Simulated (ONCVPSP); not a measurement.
# Rn: pseudopotential generation

System: radon (Rn, Z = 86), core [Kr] 4d10 4f14 5s2, reference valence 5p6 5d10 6s2 6p6, valence charge 24.
Method: ONCV potential, PBE, scalar-relativistic, made with ONCVPSP 4.0.1.

Input file:
```
# ATOM AND REFERENCE CONFIGURATION
# atsym  z   nc   nv     iexc    psfile
  Rn 86.00   11    4        4      upf
#
#   n    l    f
    1    0    2.00
    2    0    2.00
    2    1    6.00
    3    0    2.00
    3    1    6.00
    3    2   10.00
    4    0    2.00
    4    1    6.00
    4    2   10.00
    4    3   14.00
    5    0    2.00
    5    1    6.00
    5    2   10.00
    6    0    2.00
    6    1    6.00
#
# PSEUDOPOTENTIAL AND OPTIMIZATION
# lmax
    2
#
#   l,   rc,      ep,       ncon, nbas, qcut
    0    1.60    0.00    5   10    3.60
    1    1.15    0.00    4    7   14.40
    2    1.10    0.00    4    7    8.10
#
# LOCAL POTENTIAL
# lloc, lpopt,  rc(5),   dvloc0
    4    4    0.85   -1.00
#
# VANDERBILT-KLEINMAN-BYLANDER PROJECTORs
# l, nproj, debl
    0    3    2.50
    1    3    2.10
    2    1    2.50
#
# MODEL CORE CHARGE
# icmod, fcfact, rcfact
    1    0.15    0.00
#
# LOG DERIVATIVE ANALYSIS
# epsh1, epsh2, depsh
   -6.00    5.00    0.04
#
# OUTPUT GRID
# rlmax, drl
    6.00    0.01
#
# TEST CONFIGURATIONS
# ncnf
    4
# nvcnf
#   n    l    f
    4
    5    1    6.00
    5    2   10.00
    6    0    2.00
    6    1    5.00
#
    4
    5    1    6.00
    5    2   10.00
    6    0    2.00
    6    1    4.00
#
    4
    5    1    6.00
    5    2   10.00
    6    0    2.00
    6    1    3.00
#
    4
    5    1    5.00
    5    2   10.00
    6    0    2.00
    6    1    6.00
#
```

Command:
```bash
oncvpsp.x < Rn.dat > Rn.out
```

Output (extracts):
```
ONCVPSP  (Optimized Norm-Conservinng Vanderbilt PSeudopotential)
scalar-relativistic version 4.0.1

#   n    l    f        energy (Ha)
    1    0    2.00    -3.6254244E+03
    2    0    2.00    -6.6016427E+02
    2    1    6.00    -5.5952089E+02
    3    0    2.00    -1.6190494E+02
    3    1    6.00    -1.3346022E+02
    3    2   10.00    -1.0627873E+02
    4    0    2.00    -3.8598916E+01
    4    1    6.00    -2.9290214E+01
    4    2   10.00    -1.9084822E+01
    4    3   14.00    -7.9622308E+00
    5    0    2.00    -7.4103511E+00
    5    1    6.00    -4.6958602E+00
    5    2   10.00    -1.7002441E+00
    6    0    2.00    -8.0403286E-01
    6    1    6.00    -2.8353254E-01

Reference configufation results
  iterations    23
  all-electron total energy (Ha)   -2.35565967D+04

Begin loop to  construct optimized pseudo wave functions
and semi-local pseudopoentials for all angular momenta

   Wellstate for l =  0  n =  8
     eigenvalue =   1.6960
     asymptotic potential =   2.1960
     half-point radius =  4.0815

   Wellstate for l =  0  n =  8
     eigenvalue =   4.1960
     asymptotic potential =   4.6960
     half-point radius =  2.7751

Calculating optimized projector #   1

 for l=   0

    Fraction of norm inside rc  0.348315
    Optimizing pswf for qcut=   3.61 a_B^-1,  ecut=   6.51 Ha
    Residual kinetic energy error=  1.02D-02 Ha

    Energy error per electron        Cutoff
         Ha          eV             Ha
         0.01000     0.27211        6.69
         0.00100     0.02721       32.05
         0.00010     0.00272      109.02
         0.00001     0.00027      123.87

Calculating optimized projector #   2

 for l=   0

    Fraction of norm inside rc  0.079080
    Optimizing pswf for qcut=   3.61 a_B^-1,  ecut=   6.51 Ha
    Residual kinetic energy error=  2.96D-02 Ha

    Energy error per electron        Cutoff
         Ha          eV             Ha
         0.01000     0.27211       16.48
         0.00100     0.02721      122.47
         0.00010     0.00272      147.03
         0.00001     0.00027      159.96

Calculating optimized projector #   3

 for l=   0

    Fraction of norm inside rc  0.089297
    Optimizing pswf for qcut=   3.61 a_B^-1,  ecut=   6.51 Ha
    Residual kinetic energy error=  2.69D-01 Ha

    Energy error per electron        Cutoff
         Ha          eV             Ha
         0.01000     0.27211       31.90
         0.00100     0.02721      159.23
         0.00010     0.00272      186.25
         0.00001     0.00027      202.49

   Wellstate for l =  1  n =  7
     eigenvalue =   1.8165
     asymptotic potential =   2.3165
     half-point radius =  2.8328

Calculating optimized projector #   1

 for l=   1

    Fraction of norm inside rc  0.844853
    Optimizing pswf for qcut=  14.39 a_B^-1,  ecut= 103.52 Ha
    Residual kinetic energy error=  3.29D-07 Ha

    Energy error per electron        Cutoff
         Ha          eV             Ha
         0.01000     0.27211       53.03
         0.00100     0.02721       66.47
         0.00010     0.00272       77.56
         0.00001     0.00027       87.06

Calculating optimized projector #   2

 for l=   1

    Fraction of norm inside rc  0.047173
    Optimizing pswf for qcut=  14.39 a_B^-1,  ecut= 103.52 Ha
    Residual kinetic energy error=  2.58D-08 Ha

    Energy error per electron        Cutoff
         Ha          eV             Ha
         0.01000     0.27211       42.32
         0.00100     0.02721       58.83
         0.00010     0.00272       71.81
         0.00001     0.00027       82.34

Calculating optimized projector #   3

 for l=   1

    Fraction of norm inside rc  0.042847
    Optimizing pswf for qcut=  14.39 a_B^-1,  ecut= 103.52 Ha
    Residual kinetic energy error=  4.37D-08 Ha

    Energy error per electron        Cutoff
         Ha          eV             Ha
         0.01000     0.27211       44.76
         0.00100     0.02721       60.40
         0.00010     0.00272       73.18
         0.00001     0.00027       83.11

Calculating optimized projector #   1

 for l=   2

    Fraction of norm inside rc  0.577231
    Optimizing pswf for qcut=   8.11 a_B^-1,  ecut=  32.87 Ha
    Residual kinetic energy error=  6.28D-04 Ha

    Energy error per electron        Cutoff
         Ha          eV             Ha
         0.01000     0.27211       24.77
         0.00100     0.02721       30.89
         0.00010     0.00272      118.78
         0.00001     0.00027      144.83

Construct Vanderbilt / Kleinmman-Bylander projectors

B matrix Hermiticity error, ll=   0
   1   2   -2.6425E-04
   1   3   -6.7003E-04
   2   3   -2.0334E-04

  Orthonormal projector coefficients -8.3261E+01  2.3161E+01  3.8337E+00

B matrix Hermiticity error, ll=   1
   1   2    1.0689E-03
   1   3   -1.5362E-03
   2   3    1.7036E-04

  Orthonormal projector coefficients  2.4383E+01  3.7132E+00  4.7207E-01

Model core correction analysis
  based on d2Exc/dn_idn_j

d2excae - all-electron derivatives

   -2.840017D-02   -2.234551D-02   -3.290622D-03   -1.468864D-03
   -2.244382D-02   -2.225380D-02   -5.432234D-03   -1.409505D-03
   -3.867770D-03   -6.694712D-03   -6.534453D-03   -1.715546D-03
   -1.842785D-03   -2.357734D-03   -2.481257D-03   -7.825346D-04

d2excps - pseudofunction derivatives with no core correction

   -3.790982D-02   -2.761316D-02   -4.138966D-03   -2.406403D-03
   -2.771305D-02   -2.510622D-02   -6.910384D-03   -1.925974D-03
   -4.723909D-03   -8.190786D-03   -6.645411D-03   -1.616518D-03
   -2.785402D-03   -2.887654D-03   -2.393019D-03   -8.961236D-04

rms 2nd derivative error    3.185085E-03

Polynomial model core charge

d2excps - pseudofunction derivatives with core correction

   -2.892821D-02   -2.272148D-02   -3.904589D-03   -1.593724D-03
   -2.281976D-02   -2.228509D-02   -6.711606D-03   -1.508409D-03
   -4.481355D-03   -7.974118D-03   -6.531315D-03   -1.572327D-03
   -1.967376D-03   -2.456650D-03   -2.337970D-03   -7.965085D-04

rms 2nd derivative error    5.409213E-04

Pseudoatom total energy -233.311241

Diagnostic tests using Vanderbilt-Kleinman-Bylander pseudopotentials
  1 or more projectors used as specified by nproj input data

   l    rcore       rmatch      e in        delta e   norm test  slope test

   0   1.6019287   1.6505667  -0.8040329  -0.0000047   1.0000902   1.0010543
   0   1.6019287   1.6505667   1.6959671   0.0000087   1.0003977   1.0003977
   0   1.6019287   1.6505667   4.1959671   0.0000192   1.0005597   1.0005597

   1   1.1528007   1.1878023  -4.6958602  -0.0000149   1.0003590   1.0003934
   1   1.1528007   1.1878023  -0.2835325   0.0000357   1.0001794   1.0001517
   1   1.1528007   1.1878023   1.8164675   0.0002515   1.0008578   1.0008578

   2   1.1055245   1.1390906  -1.7002441  -0.0000195   1.0000013   1.0000452

 Testing for bound ghosts
   n   l    E NL Schr. Eq   E Basis Diag.   E Cutoff

       0                       -9.718271    216.86  WARNING - GHOST(-)
       0                       -6.742474    216.86  WARNING - GHOST(-)
   1   0       -0.804038       -0.801706    216.86

   2   1       -4.695875       -4.695869    228.60
   3   1       -0.283497       -0.102669    228.60

   3   2       -1.700264       -1.698756    150.44

 Testing for highly-localized positive-energy ghosts
       l    <radius>/rc     E Basis Diag.   E Cutoff

       0        0.334970       19.748063    216.86  WARNING - GHOST(+)

       0        0.558592       50.566074    216.86  WARNING - GHOST(+)

       0        0.405208       85.592253    216.86  WARNING - GHOST(+)

       1        0.911465       26.685915    228.60  WARNING - GHOST(+)

Test configuration 0

   n   l     f        eae           eps        diff
   1   0  2.0000-3625.42444422
   2   0  2.0000 -660.16427168
   2   1  6.0000 -559.52088508
   3   0  2.0000 -161.90494332
   3   1  6.0000 -133.46022422
   3   2 10.0000 -106.27873438
   4   0  2.0000  -38.59891569
   4   1  6.0000  -29.29021371
   4   2 10.0000  -19.08482182
   4   3 14.0000   -7.96223078
   5   0  2.0000   -7.41035105
   5   1  6.0000   -4.69586022   -4.69587510   -1.49D-05
   5   2 10.0000   -1.70024414   -1.70026365   -1.95D-05
   6   0  2.0000   -0.80403286   -0.80403760   -4.74D-06
   6   1  6.0000   -0.28353254   -0.28349688    3.57D-05

    Total energies and differences
      AE_ref= -2.35565967D+04  AE_tst= -2.35565967D+04  dif=  0.00D+00
      PS_ref= -2.33311241D+02  PS_tst= -2.33311241D+02  dif=  1.71D-13
      PSP excitation error= -1.71D-13

Test configuration 1

   n   l     f        eae           eps        diff
   1   0  2.0000-3625.77382615
   2   0  2.0000 -660.51258391
   2   1  6.0000 -559.86928132
   3   0  2.0000 -162.25275185
   3   1  6.0000 -133.80803625
   3   2 10.0000 -106.62653900
   4   0  2.0000  -38.94632687
   4   1  6.0000  -29.63757435
   4   2 10.0000  -19.43212172
   4   3 14.0000   -8.30946860
   5   0  2.0000   -7.75640872
   5   1  6.0000   -5.04159085   -5.04198632   -3.95D-04
   5   2 10.0000   -2.04456845   -2.04474523   -1.77D-04
   6   0  2.0000   -1.13121637   -1.13109621    1.20D-04
   6   1  5.0000   -0.58599581   -0.58596564    3.02D-05

    Total energies and differences
      AE_ref= -2.35565967D+04  AE_tst= -2.35561649D+04  dif=  4.32D-01
      PS_ref= -2.33311241D+02  PS_tst= -2.32879237D+02  dif=  4.32D-01
      PSP excitation error= -1.87D-04

Test configuration 2

   n   l     f        eae           eps        diff
   1   0  2.0000-3626.16668267
   2   0  2.0000 -660.90352212
   2   1  6.0000 -560.26036367
   3   0  2.0000 -162.64276294
   3   1  6.0000 -134.19805140
   3   2 10.0000 -107.01654816
   4   0  2.0000  -39.33557712
   4   1  6.0000  -30.02672490
   4   2 10.0000  -19.82115711
   4   3 14.0000   -8.69838915
   5   0  2.0000   -8.14309396
   5   1  6.0000   -5.42759956   -5.42850226   -9.03D-04
   5   2 10.0000   -2.42797665   -2.42836564   -3.89D-04
   6   0  2.0000   -1.48960556   -1.48929306    3.13D-04
   6   1  4.0000   -0.91707362   -0.91707595   -2.33D-06

    Total energies and differences
      AE_ref= -2.35565967D+04  AE_tst= -2.35554159D+04  dif=  1.18D+00
      PS_ref= -2.33311241D+02  PS_tst= -2.32129812D+02  dif=  1.18D+00
      PSP excitation error= -5.61D-04

Test configuration 3

   n   l     f        eae           eps        diff
   1   0  2.0000-3626.59645263
   2   0  2.0000 -661.33044088
   2   1  6.0000 -560.68749167
   3   0  2.0000 -163.06827758
   3   1  6.0000 -134.62357030
   3   2 10.0000 -107.44206485
   4   0  2.0000  -39.75991557
   4   1  6.0000  -30.45090726
   4   2 10.0000  -20.24516293
   4   3 14.0000   -9.12222119
   5   0  2.0000   -8.56349698
   5   1  6.0000   -5.84691389   -5.84843189   -1.52D-03
   5   2 10.0000   -2.84335910   -2.84400821   -6.49D-04
   6   0  2.0000   -1.87243491   -1.87185121    5.84D-04
   6   1  3.0000   -1.27080936   -1.27087836   -6.90D-05

    Total energies and differences
      AE_ref= -2.35565967D+04  AE_tst= -2.35543242D+04  dif=  2.27D+00
      PS_ref= -2.33311241D+02  PS_tst= -2.31037542D+02  dif=  2.27D+00
      PSP excitation error= -1.17D-03

Test configuration 4

   n   l     f        eae           eps        diff
   1   0  2.0000-3626.18603747
   2   0  2.0000 -660.89677669
   2   1  6.0000 -560.25536676
   3   0  2.0000 -162.62361911
   3   1  6.0000 -134.17895161
   3   2 10.0000 -106.99740032
   4   0  2.0000  -39.30659762
   4   1  6.0000  -29.99635028
   4   2 10.0000  -19.78901935
   4   3 14.0000   -8.66367657
   5   0  2.0000   -8.05131065
   5   1  5.0000   -5.30949703   -5.31249196   -2.99D-03
   5   2 10.0000   -2.26228949   -2.26380440   -1.51D-03
   6   0  2.0000   -1.21645536   -1.20989771    6.56D-03
   6   1  6.0000   -0.63455834   -0.63491735   -3.59D-04

    Total energies and differences
      AE_ref= -2.35565967D+04  AE_tst= -2.35516052D+04  dif=  4.99D+00
      PS_ref= -2.33311241D+02  PS_tst= -2.28312136D+02  dif=  5.00D+00
      PSP excitation error= -7.53D-03
```

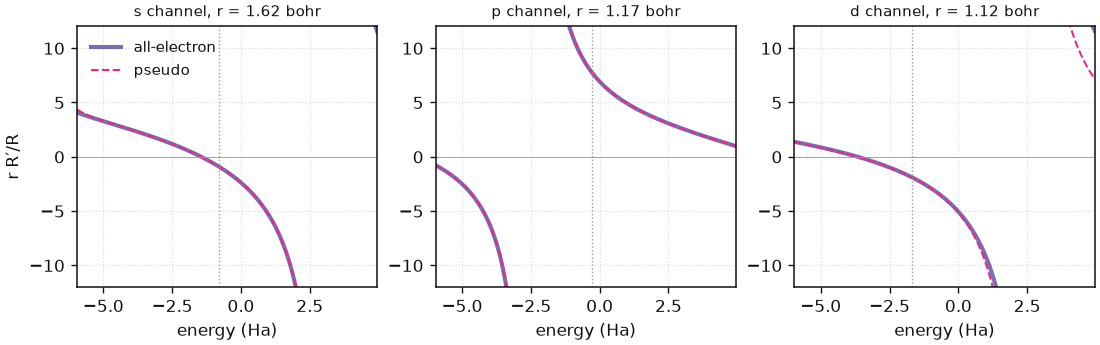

Fig. 1: Logarithmic derivatives r R′/R at the test radius against energy, all-electron atom (solid) and pseudo-atom (dashed). Here R(r) is the radial function. The dotted line marks the reference energy of the channel. Not drawn: f: not judged.

- Poles, where the radial function vanishes at the test radius: s: all-electron at 3.3 Ha, pseudo at 3.3 Ha; p: all-electron at -2.4 Ha, pseudo at -2.4 Ha; d: all-electron at 2.9 Ha, pseudo at 2.6 Ha.
- Zeros of the logarithmic derivative: s: all-electron -1.4 Ha, pseudo -1.4 Ha; p: all-electron nowhere, pseudo nowhere; d: all-electron -3.7 Ha, pseudo -3.7 Ha.
- Ghost states: the plot shows none: pseudo and all-electron curves have the same branches in all channels drawn. The separate test gives: GHOST(-) flagged for s at -264.4 eV, s at -183.5 eV; no localised positive-energy state flagged (flags above 300 eV left out). The bound ghosts lie below the range of the plot.

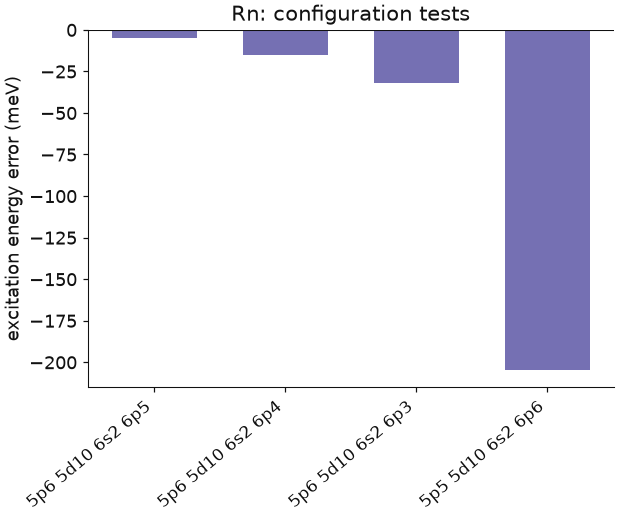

Fig. 2: Errors, all-electron minus pseudo, of the energies of valence configurations relative to the unpolarised reference 5p6 5d10 6s2 6p6.

- Worst configuration: 5p5 5d10 6s2 6p6 (charge +1): the error is -205 meV on an all-electron energy of +135.83 eV relative to the reference, or 0.15 %. The potential isn't sound: its ghost test gives GHOST(-) flagged for s at -264.4 eV, s at -183.5 eV; no localised positive-energy state flagged (flags above 300 eV left out).

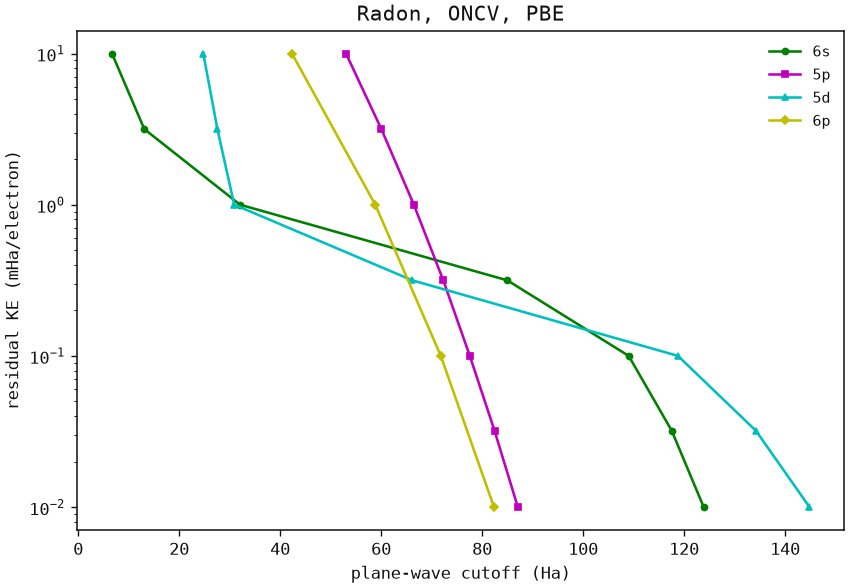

Fig. 3: Residual kinetic energy of the pseudo-waves (the first of each channel, and further valence shells) beyond the plane-wave cutoff, as the generator prints it.

- Cutoffs for the occupied states: 66 Ha for 1 mHa and 119 Ha for 0.1 mHa per electron. The first is set by 5p.
- Cutoffs for 1 mHa per electron: 5p: 66 Ha; 6p: 59 Ha; 6s: 32 Ha; 5d: 31 Ha.

Results in brief:

- outcome: generated, with a ghost state
- cutoffs needed: 66 Ha and 119 Ha (the cutoffs at which the residual kinetic energy of the hardest occupied pseudo-wave falls to 1 and 0.1 mHa per electron)
- ghost test: GHOST(-) flagged for s at -264.4 eV, s at -183.5 eV; no localised positive-energy state flagged (flags above 300 eV left out)
- largest excitation error: -205 meV (all-electron minus pseudo) for 5p5 5d10 6s2 6p6, out of 4 test configurations
- rms error of d²Exc/dni dnj: 3.19 mHa without and 0.54 mHa with the model core
- range over which the phases arctan(r R′/R) at the test radius agree within 0.05 rad (a looser test near the poles than one of phase shifts): s: over the whole range computed; p: over the whole range computed; d: up to about 4.8 Ha; f: not judged, local potential alone
- hardware: 1 CPU thread, shared host
- wall time: 4.3 s

Remarks:

The potential has a bound ghost state, so it can't be used as it stands.
